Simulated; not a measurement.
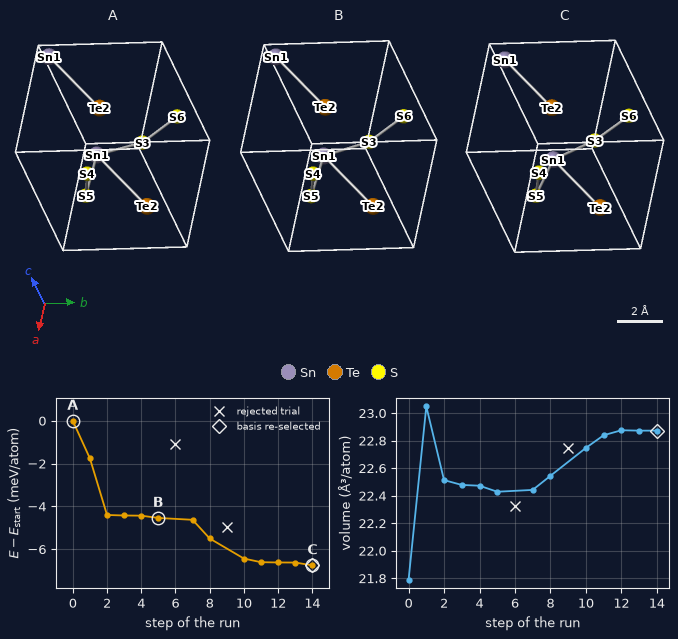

Frames of a relaxation of a crystal of SnTeS4 (built on the WOF4-79 type type), marked on the history of the run. A ball-and-stick model of the cell of the calculation, seen from a free direction.

The calculation used DFT, r2SCAN+rVV10, plane waves, PAW.

The input:
```yaml
crystal:
  lattice:
    - [-3.0819548452, 3.0819548452, 3.4410567669]
    - [3.0819548452, -3.0819548452, 3.4410567669]
    - [3.0819548452, 3.0819548452, -3.4410567669]
  atoms:
    - { symbol: Sn, position: [0.1086381271, 0.1086381271, 0.0] }
    - { symbol: Te, position: [0.6069878783, 0.6069878783, 0.0] }
    - { symbol: S, position: [0.4742504567, 0.7375371489, 0.5000541132] }
    - { symbol: S, position: [-0.0258036565, 0.4742504567, 0.7367133079] }
    - { symbol: S, position: [0.7375371489, 0.2374830356, 0.2632866921] }
    - { symbol: S, position: [0.2374830356, -0.0258036565, 0.4999458868] }
kpoints:
  mp_grid: { grid: [6, 6, 6] }
hamiltonian:
  xc: r2scan
  dispersion: rvv10
scf:
  occupations: { method: fermi_dirac, width: 0.03 }
relax:
  f_tol: 0.01
  cell: {}
  max_steps: 120
```

Launched with:
```bash
dft run input.yaml --threads 2 --pin off --max-ram 2211MiB --backend cpu --events-out ev --progress --plain --runs-dir out
```

Question: What happens along the run?

Answer: Over 11 accepted moves (14 points after the start) the energy falls by 6.7 meV per atom. Largest force component: 0.14 eV/Å at the start, 0.0019 eV/Å at the end. The pressure goes from 1.59 to 0.01 GPa. The line search rejected the trial steps at points 6, 9 of the run. At 1 point the geometry stayed and the basis and grid were re-selected for the new cell (energy shift of 0.1 meV per atom at most each time). The atom that moves furthest relative to the cell is Sn1 (0.30 Å along [1 1 0]). By element the largest moves are Sn 0.30 Å, S 0.10 Å, Te 0.01 Å. Cell: a = b = c 5.553 → 5.644 Å (+1.6 %). Volume +5.0 %. Some distances before and after: Sn1–Te2 3.452 → 3.804 Å, Sn1–S3 3.015 → 3.273 Å, Sn1–Te2 (another image) 3.430 → 3.194 Å, Sn1–S3 (another image) 2.994 → 2.896 Å. Bond angles that change, for instance: S3–Sn1–S6 110.7° → 124.3°, Te2–Sn1–S3 55.4° → 62.2°, S3–Sn1–S4 71.2° → 77.4°. The space group stays I4 (No. 79). The run took 2.2 min on 2 threads of AMD EPYC 9R45 96-Core Processor (Zen 5) (shared host), peak memory 1 GiB. From step 0 to 5: Sn1 moves most (0.06 Å), volume +2.9 %, energy −4.5 meV per atom. From step 5 to 14: Sn1 moves most (0.24 Å), volume +2.0 %, energy −2.2 meV per atom.

| step | E − E(0), meV/atom | largest force component, eV/Å | pressure, GPa | volume, Å³/atom | note |
| --- | --- | --- | --- | --- | --- |
| 0 | 0.00 | 0.1359 | 1.59 | 21.790 |  |
| 1 | -1.75 | 0.0777 | -1.50 | 23.049 |  |
| 2 | -4.40 | 0.0130 | -0.06 | 22.514 |  |
| 3 | -4.42 | 0.0109 | 0.01 | 22.479 |  |
| 4 | -4.43 | 0.0121 | 0.01 | 22.473 |  |
| 5 | -4.54 | 0.0468 | 0.05 | 22.429 |  |
| 6 | -1.08 | 0.2844 | 0.49 | 22.326 | rejected |
| 7 | -4.62 | 0.0478 | 0.04 | 22.443 |  |
| 8 | -5.49 | 0.0713 | 0.08 | 22.545 |  |
| 9 | -4.96 | 0.1883 | 0.41 | 22.749 | rejected |
| 10 | -6.43 | 0.0253 | -0.02 | 22.748 |  |
| 11 | -6.60 | 0.0065 | 0.00 | 22.840 |  |
| 12 | -6.62 | 0.0048 | -0.01 | 22.876 |  |
| 13 | -6.62 | 0.0019 | 0.01 | 22.873 |  |
| 14 | -6.75 | 0.0019 | 0.01 | 22.873 | same geometry, new basis |
